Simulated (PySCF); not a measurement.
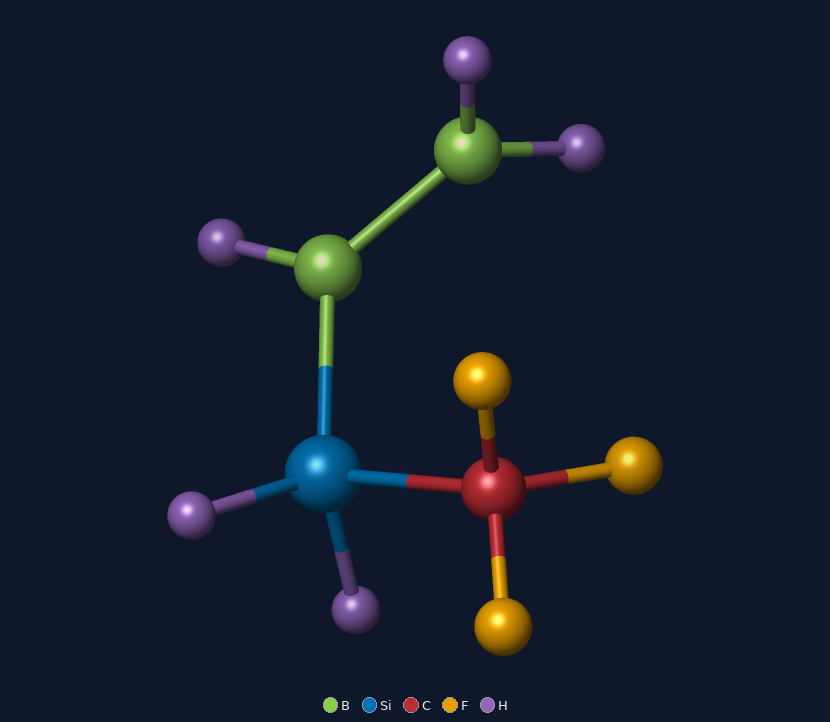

Computed geometry: GFN2-xTB optimisation. No frequency run is at hand to confirm it as a minimum. Method: PBE0/pcSseg-1, gas phase (PySCF 2.14.0).

Q: Give the HOMO energy (Kohn–Sham orbital) at this level.

A: −8.93 eV.

Q: What is the dipole moment?

A: 3.00 D.

Q: What is the HOMO–LUMO gap?

A: 6.12 eV.

The geometry is semi-empirical. Around B, Si such bond lengths and angles can be off by a tenth of an ångström or more and by several degrees, and values that hang on the shape move with them.

Run time: the PBE0/pcSseg-1 NMR shielding run behind this (12 atoms in its input) took 37 s of wall time on one thread of Arm Neoverse N1, with a peak memory of 0.71 GiB. The host was shared with other jobs.
